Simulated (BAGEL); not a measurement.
**doublet HSO2 at 3 levels**

Aim: a comparison of 3 runs (ROHF/6-31G*, ROHF/def2-TZVP, UHF/def2-TZVP) of doublet HSO2. 

The calculation is run with BAGEL 1.2.2.

7 further runs of the same task are left out: 4 that didn't finish, 3 set aside as unsound or not needed.

**1. Starting point**

HSO2: 4 atoms, total charge 0, spin state doublet. As SMILES of the parent species, `O=[SH][O-]`. The coordinates come from a GFN2-xTB relaxation. That shape belongs to the parent species and isn't relaxed for this state.

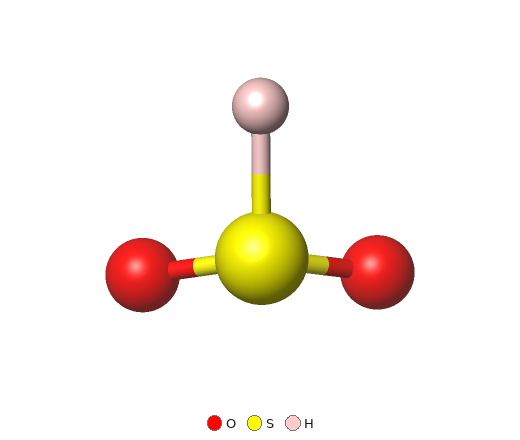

The structure, seen from a chosen angle (oxygen red, sulfur yellow, hydrogen pink).

**2. The energy at ROHF/6-31G(d) (density fitting with qzvpp-jkfit, spherical functions) (run 1)**

job.json reads:

```json
{ "bagel": [

{
  "title": "molecule",
  "basis": "6-31gs.json",
  "df_basis": "qzvpp-jkfit",
  "angstrom": true,
  "geometry": [
    { "atom": "O", "xyz": [   -1.198220,    0.078790,    0.730410 ] },
    { "atom": "S", "xyz": [   -0.199070,   -0.294820,   -0.302710 ] },
    { "atom": "O", "xyz": [    1.007500,   -0.941190,    0.274450 ] },
    { "atom": "H", "xyz": [    0.389790,    1.157220,   -0.702150 ] }
  ]
},
{
  "title": "rohf",
  "nopen": 1
},
{
  "title": "print",
  "file": "orbitals.molden",
  "orbitals": true
}

]}
```

The basis set 6-31G* is read from a file made from the Basis Set Exchange's data (not shown).

Run with:

```bash
$ BAGEL_NUM_THREADS=1 BAGEL job.json > job.out
```

Output:

```text
* using 1 threads per process

  ===============================================================
  ===============================================================

  *** Geometry ***

  { "atom" : "O", "xyz" : [     -2.264308,      0.148892,      1.380275 ] },
  { "atom" : "S", "xyz" : [     -0.376188,     -0.557129,     -0.572039 ] },
  { "atom" : "O", "xyz" : [      1.903899,     -1.778591,      0.518635 ] },
  { "atom" : "H", "xyz" : [      0.736596,      2.186829,     -1.326871 ] },

  Number of auxiliary basis functions:      300

  Since a DF basis is specified, we compute 2- and 3-index integrals:
    o Being stored without compression. Storage requirement is 0.006 GB

  Number of basis functions:       48
  Number of electrons      :       33

    * METHOD: MOLECULE                             0.04

  *** Open-shell HF ***

  === Nuclear Repulsion ===
   113.6778885785

      * DIIS with orbital gradients will be used.

  === ROHF iteration (6-31gs.json) ===
      0       -547.29861308          0.08088896           0.01
      1       -547.39904239          0.07140160           0.01
      2       -547.48124908          0.05740355           0.01
      3       -547.63716364          0.00186773           0.01
      4       -547.63728044          0.00078024           0.01
      5       -547.63742279          0.00040141           0.01
      6       -547.63748017          0.00018091           0.01
      7       -547.63749503          0.00011930           0.01
      8       -547.63750268          0.00009330           0.01
      9       -547.63750800          0.00006557           0.01
[... 43 lines of this table left out ...]
     53       -547.63751929          0.00000003           0.01
     54       -547.63751929          0.00000001           0.01
     55       -547.63751929          0.00000001           0.01
     56       -547.63751929          0.00000001           0.01
    * SCF iteration converged.

    * S^2 (ROHF) is 0.7500

    * Permanent dipole moment:
           (    0.047512,    -0.507530,     1.323160) a.u.

    * METHOD: ROHF                                 0.70

    * METHOD: PRINT                                0.00

  ===============================================================
```

Wall time 0.9 s (1 thread of AMD EPYC 9R45 (Zen 5), shared host).

**3. A single-point energy at ROHF/def2-TZVP (density fitting with qzvpp-jkfit) (run 2)**

input.json reads:

```json
{ "bagel" : [

{
  "title" : "molecule",
  "basis" : "def2-tzvp.json",
  "df_basis" : "qzvpp-jkfit",
  "angstrom" : "true",
  "geometry" : [
    { "atom" : "O", "xyz" : [   -1.198220,    0.078790,    0.730410 ] },
    { "atom" : "S", "xyz" : [   -0.199070,   -0.294820,   -0.302710 ] },
    { "atom" : "O", "xyz" : [    1.007500,   -0.941190,    0.274450 ] },
    { "atom" : "H", "xyz" : [    0.389790,    1.157220,   -0.702150 ] }
  ]
},
{ "title" : "rohf", "nopen" : 1 },
{ "title" : "print", "file" : "orbitals.molden", "orbitals" : "true" }

]}
```

The basis set def2-TZVP is read from a file made from the Basis Set Exchange's data (not shown).

Run with:

```bash
$ BAGEL_NUM_THREADS=1 BAGEL input.json > input.out
```

Output:

```text
* using 1 threads per process

  ===============================================================
  ===============================================================

  *** Geometry ***

  { "atom" : "O", "xyz" : [     -2.264308,      0.148892,      1.380275 ] },
  { "atom" : "S", "xyz" : [     -0.376188,     -0.557129,     -0.572039 ] },
  { "atom" : "O", "xyz" : [      1.903899,     -1.778591,      0.518635 ] },
  { "atom" : "H", "xyz" : [      0.736596,      2.186829,     -1.326871 ] },

  Number of auxiliary basis functions:      300

  Since a DF basis is specified, we compute 2- and 3-index integrals:
    o Being stored without compression. Storage requirement is 0.026 GB

  Number of basis functions:      105
  Number of electrons      :       33

    * METHOD: MOLECULE                             0.07

  *** Open-shell HF ***

  === Nuclear Repulsion ===
   113.6778885785

      * DIIS with orbital gradients will be used.

  === ROHF iteration (def2-tzvp.json) ===
      0       -547.39011383          0.06000158           0.04
      1       -547.46683332          0.05723408           0.04
      2       -547.55224111          0.04899160           0.04
      3       -547.78127804          0.00168485           0.04
      4       -547.78146138          0.00066338           0.04
      5       -547.78164677          0.00030498           0.04
      6       -547.78171809          0.00015060           0.04
      7       -547.78174662          0.00009552           0.04
      8       -547.78175940          0.00007705           0.04
      9       -547.78176658          0.00005266           0.04
[... 17 lines of this table left out ...]
     27       -547.78178111          0.00000002           0.04
     28       -547.78178111          0.00000002           0.04
     29       -547.78178111          0.00000001           0.04
     30       -547.78178111          0.00000001           0.04
    * SCF iteration converged.

    * S^2 (ROHF) is 0.7500

    * Permanent dipole moment:
           (   -0.001233,    -0.566470,     1.260141) a.u.

    * METHOD: ROHF                                 1.25

    * METHOD: PRINT                                0.01

  ===============================================================
```

Wall time 1.5 s (1 thread of AMD EPYC 9R45 (Zen 5), shared host); peak memory 0.09 GiB.

**4. The energy at UHF/def2-TZVP (density fitting with qzvpp-jkfit) (run 3)**

hf.json reads:

```json
{ "bagel" : [

{
  "title" : "molecule",
  "basis" : "def2-tzvp.json",
  "df_basis" : "qzvpp-jkfit",
  "angstrom" : true,
  "geometry" : [
    { "atom" : "O", "xyz" : [      -1.198220,       0.078790,       0.730410 ] },
    { "atom" : "S", "xyz" : [      -0.199070,      -0.294820,      -0.302710 ] },
    { "atom" : "O", "xyz" : [       1.007500,      -0.941190,       0.274450 ] },
    { "atom" : "H", "xyz" : [       0.389790,       1.157220,      -0.702150 ] }
  ]
},

{ "title" : "uhf", "nopen" : 1 },

{ "title" : "print", "file" : "orbitals.molden", "orbitals" : true }

]}
```

The basis set def2-TZVP is read from a file made from the Basis Set Exchange's data (not shown).

Run with:

```bash
$ BAGEL_NUM_THREADS=1 BAGEL hf.json > hf.out
```

Output:

```text
* using 1 threads per process

  ===============================================================
  ===============================================================

  *** Geometry ***

  { "atom" : "O", "xyz" : [     -2.264308,      0.148892,      1.380275 ] },
  { "atom" : "S", "xyz" : [     -0.376188,     -0.557129,     -0.572039 ] },
  { "atom" : "O", "xyz" : [      1.903899,     -1.778591,      0.518635 ] },
  { "atom" : "H", "xyz" : [      0.736596,      2.186829,     -1.326871 ] },

  Number of auxiliary basis functions:      300

  Since a DF basis is specified, we compute 2- and 3-index integrals:
    o Being stored without compression. Storage requirement is 0.026 GB

  Number of basis functions:      105
  Number of electrons      :       33

    * METHOD: MOLECULE                             0.07

  *** Open-shell HF ***

  === Nuclear Repulsion ===
   113.6778885785

      * DIIS with orbital gradients will be used.

  === UHF iteration (def2-tzvp.json) ===
      0       -547.39011383          0.06000158           0.04
      1       -547.48035180          0.05671979           0.04
      2       -547.57533196          0.04784680           0.04
      3       -547.79244624          0.00176849           0.04
      4       -547.79498629          0.00075253           0.04
      5       -547.79599656          0.00045127           0.04
      6       -547.79658059          0.00027580           0.04
      7       -547.79682188          0.00012537           0.04
      8       -547.79684652          0.00007328           0.04
      9       -547.79685052          0.00003531           0.04
[... 23 lines of this table left out ...]
     33       -547.79685545          0.00000002           0.04
     34       -547.79685545          0.00000001           0.04
     35       -547.79685545          0.00000001           0.04
     36       -547.79685545          0.00000001           0.04
    * SCF iteration converged.

    * S^2 (UHF) is 0.8363

    * Permanent dipole moment:
           (   -0.008020,    -0.557265,     1.189871) a.u.

    * METHOD: UHF                                  1.51

    * METHOD: PRINT                                0.01

  ===============================================================
```

Run time: 1.8 s. Hardware: 1 thread of AMD EPYC 9R45 (Zen 5), shared host; peak memory 0.091 GiB.

**5. The series**

```tsv
run	level	energy (Eh)	dipole moment (D)	⟨S²⟩	wall time
1	ROHF/6-31G* (density fitting with qzvpp-jkfit, spherical functions)	-547.637519	3.60	0.750	0.9 s
2	ROHF/def2-TZVP (density fitting with qzvpp-jkfit)	-547.781781	3.51	0.750	1.5 s
3	UHF/def2-TZVP (density fitting with qzvpp-jkfit)	-547.796855	3.34	0.836	1.8 s
```

**6. Summary of results**

| quantity | value |
| --- | --- |
| run 3: total energy | -547.79686 Eh |
| run 3: dipole moment | 3.34 D |
| run 3: ⟨S²⟩ | 0.836 |

**Reading.** The dipole moment (its size) runs from 3.34 D (UHF/def2-TZVP) to 3.60 D (ROHF/6-31G*). The two ends differ in method and basis. All runs together took 4.2 s, the longest 1.8 s.
